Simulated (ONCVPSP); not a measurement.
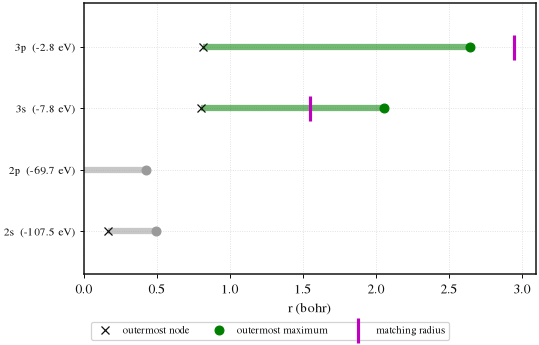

**Figure 1.** Outer shells of the all-electron reference atom: each bar runs from the outermost node (or the nucleus) to the outermost maximum of u(r); the tick is the radius chosen for the pseudo-wave. Shells without a tick have no pseudo-wave of their own. Levels, nodes and maxima are from ld1.x, scalar-relativistic.

- Radii against the shells: 3s: 1.55 bohr, between node and maximum; 3p: 2.95 bohr, outside the maximum.

Al: pseudopotential generation

System: aluminium (Al, Z = 13), core [Ne], reference valence 3s2 3p1, valence charge 3.
Method: ONCV potential, LDA (Perdew-Zunger), scalar-relativistic, made with ONCVPSP 4.0.1.

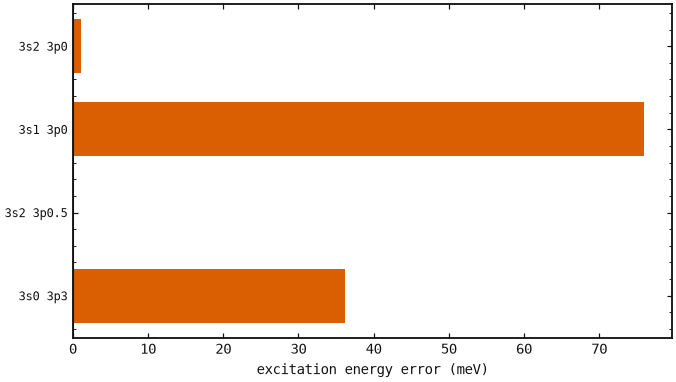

**Figure 2.** Errors, all-electron minus pseudo, of the energies of valence configurations relative to the unpolarised reference 3s2 3p1.

- Worst configuration: 3s1 3p0 (charge +2): the error is +76 meV on an all-electron energy of +25.22 eV relative to the reference, or 0.3 %.
- Configurations within 10 meV and within 50 meV: 2 and 3 of 4.
- Errors in meV: 3s2 3p0: +1.0; 3s1 3p0: +76; 3s2 3p0.5: 0.0; 3s0 3p3: +36. The potential isn't sound: its ghost test gives GHOST(-) flagged for s at -76.5 eV; no localised positive-energy state flagged.

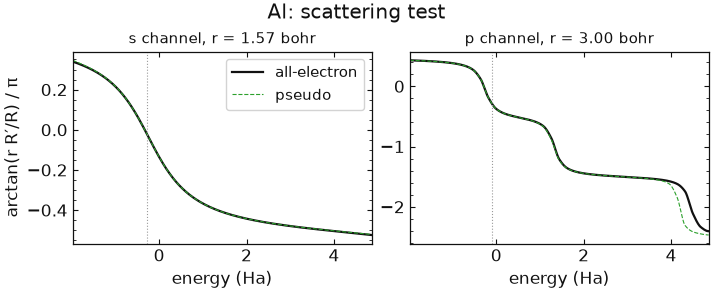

**Figure 3.** Unwrapped phase arctan(r R′/R) in units of π against energy, all-electron (solid) and pseudo (dashed); the pseudo phase is matched to the all-electron one at the reference energy. Here R(r) is the radial function. The dotted line marks the reference energy of the channel. Not drawn: d: not judged; f: not judged.

- Range over which the phases agree within 0.05 rad: s: over the whole range drawn; p: up to about 1.2 Ha.
- Ghost states: Going away from the reference energies, the phases part by more than π/2 in: p at about 4.3 Ha (above its reference energy, pseudo phase lower). Such a step is either a state that only one of the two atoms has or an ordinary level shifted in energy. The separate test gives: GHOST(-) flagged for s at -76.5 eV; no localised positive-energy state flagged. The bound ghosts lie below the range of the plot.
- Poles, where the radial function vanishes at the test radius: s: all-electron at 3.8 Ha, pseudo at 3.9 Ha; p: all-electron at 0.4 and 2.9 Ha, pseudo at 0.4 and 2.9 Ha.

These pictures come from the run below.

## Input file
```
# ATOM AND REFERENCE CONFIGURATION
# atsym  z   nc   nv     iexc    psfile
  Al 13.00    3    2        3      upf
#
#   n    l    f
    1    0    2.00
    2    0    2.00
    2    1    6.00
    3    0    2.00
    3    1    1.00
#
# PSEUDOPOTENTIAL AND OPTIMIZATION
# lmax
    1
#
#   l,   rc,      ep,       ncon, nbas, qcut
    0    1.55    0.00    3    6    4.30
    1    2.95    0.00    4    8    3.30
#
# LOCAL POTENTIAL
# lloc, lpopt,  rc(5),   dvloc0
    4    5    1.35    1.00
#
# VANDERBILT-KLEINMAN-BYLANDER PROJECTORs
# l, nproj, debl
    0    2    1.60
    1    2    2.60
#
# MODEL CORE CHARGE
# icmod, fcfact, rcfact
    0    0.00    0.00
#
# LOG DERIVATIVE ANALYSIS
# epsh1, epsh2, depsh
   -2.00    5.00    0.02
#
# OUTPUT GRID
# rlmax, drl
    6.00    0.01
#
# TEST CONFIGURATIONS
# ncnf
    4
# nvcnf
#   n    l    f
    2
    3    0    2.00
    3    1    0.00
#
    2
    3    0    1.00
    3    1    0.00
#
    2
    3    0    2.00
    3    1    0.50
#
    2
    3    0    0.00
    3    1    3.00
#
```

Command:
```bash
oncvpsp.x < Al.dat > Al.out
```

## Log (extracts)
```
ONCVPSP  (Optimized Norm-Conservinng Vanderbilt PSeudopotential)
scalar-relativistic version 4.0.1

#   n    l    f        energy (Ha)
    1    0    2.00    -5.5282087E+01
    2    0    2.00    -3.9503846E+00
    2    1    6.00    -2.5618497E+00
    3    0    2.00    -2.8795680E-01
    3    1    1.00    -1.0248945E-01

Reference configufation results
  iterations    24
  all-electron total energy (Ha)   -2.41763826D+02

Begin loop to  construct optimized pseudo wave functions
and semi-local pseudopoentials for all angular momenta

   Wellstate for l =  0  n =  4
     eigenvalue =   1.3120
     asymptotic potential =   1.8120
     half-point radius =  3.0102

Calculating optimized projector #   1

 for l=   0

    Fraction of norm inside rc  0.142787
    Optimizing pswf for qcut=   4.29 a_B^-1,  ecut=   9.19 Ha
    Residual kinetic energy error=  1.55D-04 Ha

    Energy error per electron        Cutoff
         Ha          eV             Ha
         0.01000     0.27211        3.52
         0.00100     0.02721        5.77
         0.00010     0.00272       23.15
         0.00001     0.00027       59.98

Calculating optimized projector #   2

 for l=   0

    Fraction of norm inside rc  0.175443
    Optimizing pswf for qcut=   4.29 a_B^-1,  ecut=   9.19 Ha
    Residual kinetic energy error=  9.90D-03 Ha

    Energy error per electron        Cutoff
         Ha          eV             Ha
         0.01000     0.27211        9.23
         0.00100     0.02721       21.68
         0.00010     0.00272       57.44

   Wellstate for l =  1  n =  6
     eigenvalue =   2.4975
     asymptotic potential =   2.9975
     half-point radius =  5.0895

Calculating optimized projector #   1

 for l=   1

    Fraction of norm inside rc  0.438418
    Optimizing pswf for qcut=   3.29 a_B^-1,  ecut=   5.42 Ha
    Residual kinetic energy error=  1.43D-06 Ha

    Energy error per electron        Cutoff
         Ha          eV             Ha
         0.01000     0.27211        1.32
         0.00100     0.02721        2.14
         0.00010     0.00272        2.89
         0.00001     0.00027        3.75

Calculating optimized projector #   2

 for l=   1

    Fraction of norm inside rc  0.228456
    Optimizing pswf for qcut=   3.29 a_B^-1,  ecut=   5.42 Ha
    Residual kinetic energy error=  2.84D-03 Ha

    Energy error per electron        Cutoff
         Ha          eV             Ha
         0.01000     0.27211        4.17
         0.00100     0.02721        6.55
         0.00010     0.00272       24.97
         0.00001     0.00027       31.08

Construct Vanderbilt / Kleinmman-Bylander projectors

B matrix Hermiticity error, ll=   0
   1   2    6.1373E-05

  Orthonormal projector coefficients -6.3107E+00  2.0824E+00

B matrix Hermiticity error, ll=   1
   1   2    1.9427E-05

  Orthonormal projector coefficients  1.8061E+00  2.6367E-01

Pseudoatom total energy   -1.946650

Diagnostic tests using Vanderbilt-Kleinman-Bylander pseudopotentials
  1 or more projectors used as specified by nproj input data

   l    rcore       rmatch      e in        delta e   norm test  slope test

   0   1.5532683   1.6004289  -0.2879568  -0.0000285   0.9999662   1.0002047
run_diag: lschvkbbe ERROR   2   1   0  60  1.31204320E+00  1.13083888E+00
   0   1.5532683   1.6004289   1.3120432  -0.1812043   0.1396127   0.1796194

   1   2.9636601   3.0536432  -0.1024895  -0.0000002   1.0000023   1.0000073
   1   2.9636601   3.0536432   2.4975105   0.0000052   1.0000353   1.0000353

 Testing for bound ghosts
   n   l    E NL Schr. Eq   E Basis Diag.   E Cutoff

       0                       -2.811018     51.26  WARNING - GHOST(-)
   1   0       -0.287985       -0.251658     51.26

   2   1       -0.102490       -0.100221     34.31

 Testing for highly-localized positive-energy ghosts
       l    <radius>/rc     E Basis Diag.   E Cutoff

Test configuration 0

   n   l     f        eae           eps        diff
   1   0  2.0000  -55.28208704
   2   0  2.0000   -3.95038460
   2   1  6.0000   -2.56184968
   3   0  2.0000   -0.28795680   -0.28798527   -2.85D-05
   3   1  1.0000   -0.10248945   -0.10248961   -1.61D-07

    Total energies and differences
      AE_ref= -2.41763826D+02  AE_tst= -2.41763826D+02  dif=  0.00D+00
      PS_ref= -1.94665029D+00  PS_tst= -1.94665029D+00  dif=  6.66D-16
      PSP excitation error= -6.66D-16

Test configuration 1

   n   l     f        eae           eps        diff
   1   0  2.0000  -55.59533003
   2   0  2.0000   -4.25788200
   2   1  6.0000   -2.86975012
   3   0  2.0000   -0.54842895   -0.54800520    4.24D-04

    Total energies and differences
      AE_ref= -2.41763826D+02  AE_tst= -2.41548964D+02  dif=  2.15D-01
      PS_ref= -1.94665029D+00  PS_tst= -1.73182598D+00  dif=  2.15D-01
      PSP excitation error=  3.74D-05

Test configuration 2

   n   l     f        eae           eps        diff
   1   0  2.0000  -56.06073580
   2   0  2.0000   -4.70923480
   2   1  6.0000   -3.32102911
   3   0  1.0000   -0.87962415   -0.87289259    6.73D-03

    Total energies and differences
      AE_ref= -2.41763826D+02  AE_tst= -2.40836863D+02  dif=  9.27D-01
      PS_ref= -1.94665029D+00  PS_tst= -1.02247474D+00  dif=  9.24D-01
      PSP excitation error=  2.79D-03

Test configuration 3

   n   l     f        eae           eps        diff
   1   0  2.0000  -55.42549672
   2   0  2.0000   -4.09181192
   2   1  6.0000   -2.70343437
   3   0  2.0000   -0.41099004   -0.41091506    7.50D-05
   3   1  0.5000   -0.21256793   -0.21253994    2.80D-05

    Total energies and differences
      AE_ref= -2.41763826D+02  AE_tst= -2.41685733D+02  dif=  7.81D-02
      PS_ref= -1.94665029D+00  PS_tst= -1.86855876D+00  dif=  7.81D-02
      PSP excitation error=  1.55D-06

Test configuration 4

   n   l     f        eae           eps        diff
   1   0  2.0000  -55.40980826
   2   0  2.0000   -4.07561101
   2   1  6.0000   -2.68590262
   3   1  3.0000   -0.14499056   -0.14459114    3.99D-04

    Total energies and differences
      AE_ref= -2.41763826D+02  AE_tst= -2.41377759D+02  dif=  3.86D-01
      PS_ref= -1.94665029D+00  PS_tst= -1.56191145D+00  dif=  3.85D-01
      PSP excitation error=  1.33D-03
```

## Results in brief

- outcome: generated, with a ghost state
- cutoffs needed: 5.8 Ha and 23 Ha (the cutoffs at which the residual kinetic energy of the hardest occupied pseudo-wave falls to 1 and 0.1 mHa per electron)
- ghost test: GHOST(-) flagged for s at -76.5 eV; no localised positive-energy state flagged
- largest excitation error: +76 meV (all-electron minus pseudo) for 3s1 3p0, out of 4 test configurations
- range over which the phases arctan(r R′/R) at the test radius agree within 0.05 rad (a looser test near the poles than one of phase shifts): s: over the whole range computed; p: up to about 1.2 Ha; d: not judged, local potential alone; f: not judged, local potential alone
- hardware: 1 CPU thread, shared host
- wall time: 2 s

## Remarks

The potential has a bound ghost state, so it can't be used as it stands.
